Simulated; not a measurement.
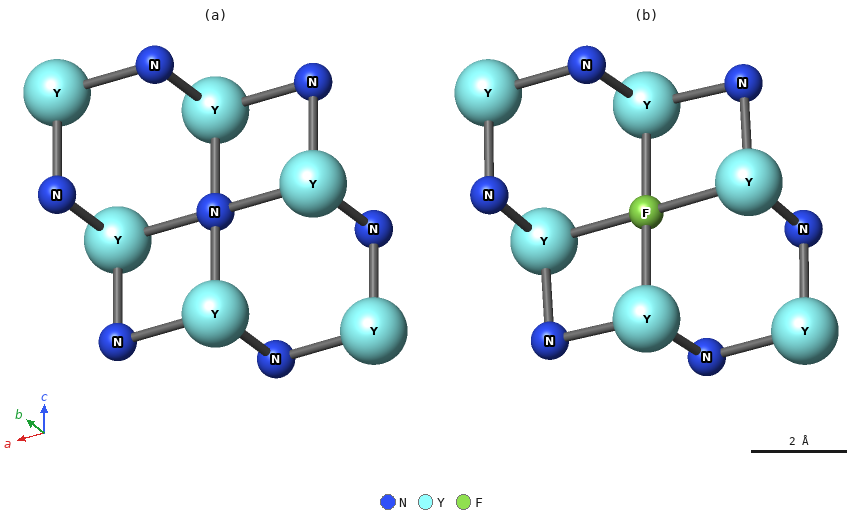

Left: perfect YN. Right: the same region with one point defect, after relaxing the atoms in a supercell of 64 sites. Style: ball-and-stick. Shown: the atoms within 5.4 Å of one point, in a slice 3.4 Å thick across the line of sight, from a free direction.

Theory: DFT, PBEsol, PAW, plane waves. (plane-wave cutoff 420 eV; k-point mesh 1 × 1 × 1; mesh shifted by (0.25, 0.25, 0.25); no spin polarisation) Fermi-Dirac smearing of 0.01 eV. The axes drawn are those of the host's conventional cell.

Question: Which defect is it?

Answer: A nitrogen atom is replaced by fluorine.

The charge state of the cell is 0.

Question: What does the relaxation do around it?

Answer: In the host the N atom has 6 Y at 2.43 Å; the F atom ends with 6 Y at 2.52 to 2.57 Å. Of the host's atoms, a yttrium atom moves furthest from its site, by 0.12 Å.

Run time: a run of the PBEsol relaxation behind this (64 atoms in its input) took 5.2 s (wall time) on one NVIDIA GB200 GPU, with 8 threads of Arm Neoverse V2. The machine was shared with other jobs. The program was a development build.
